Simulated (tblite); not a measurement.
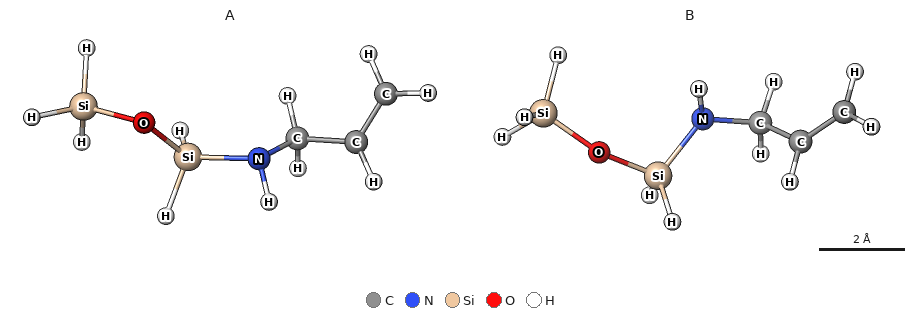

Two geometries of C₃H₁₁NOSi₂, drawn at one scale. One is the start of a relaxation, the other its converged end. A ball-and-stick model, seen face on.

Method: tblite, GFN2-xTB geometry optimisation, gas phase. 

Question: Which one is relaxed?

Answer: Structure B is the relaxed one. After 241 geometry steps the energy has fallen by 144.7 kJ/mol. The largest move after the best rigid fit is that of an H atom, 2.79 Å. Largest moves by element: H 2.79 Å, N 1.41 Å, O 1.07 Å, C 0.58 Å, Si 0.58 Å. Near-neighbour distances that change, for instance: Si–Si 2.755 → 3.160 Å, O–Si 1.732 → 1.614 Å, N–Si 1.784 → 1.716 Å, H–N 1.053 → 1.010 Å. Among the angles between lasting bonds that change: Si–O–Si 105.2° → 155.4°, C–N–Si 109.6° → 123.2°, Si–N–H 105.5° → 117.2°. Among other motions, groups turn about O–Si by about 95°, O–Si by about 60°. The run took 3.2 s on 1 thread of Arm Neoverse N1, on a shared host.
